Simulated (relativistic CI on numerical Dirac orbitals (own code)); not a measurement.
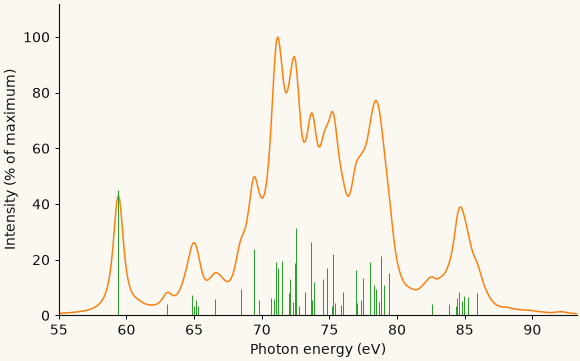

Computed core-level spectrum (absorption) of an ion of charge +4 in a field of Oh symmetry with 10Dq = 49,000 cm⁻¹. Sticks are the strongest transitions, on a scale of their own. Multiplet model: relativistic Dirac–Coulomb–Breit theory, one configuration a step, Slater integrals scaled by 0.8, 300 K, Voigt broadening (Lorentzian 0.8 eV, Gaussian 0.3 eV full widths), computed with a radial Dirac CI code.

### Identify the element and the shell or line.

M₂,₃ X-ray absorption of Co⁴⁺ (cobalt, Z = 27), initial configuration [Ar] 3d⁵. The main maxima lie at 59.4 eV (43), 63.1 eV (8), 65.0 eV (26), 66.6 eV (15), 69.5 eV (50), 71.2 eV (100), 72.4 eV (93), 73.7 eV (73), 75.2 eV (73), 78.4 eV (77), 82.6 eV (14) and 84.7 eV (39), heights in % of the largest; the centroid is at 73.9 eV. The ground state has S = 0.50.

Caveat: free-ion energies, so absolute edge positions are off by a few eV from solids; core and valence shell share one n, so the strongest features autoionise and are far broader and can lie several eV off in experiment.
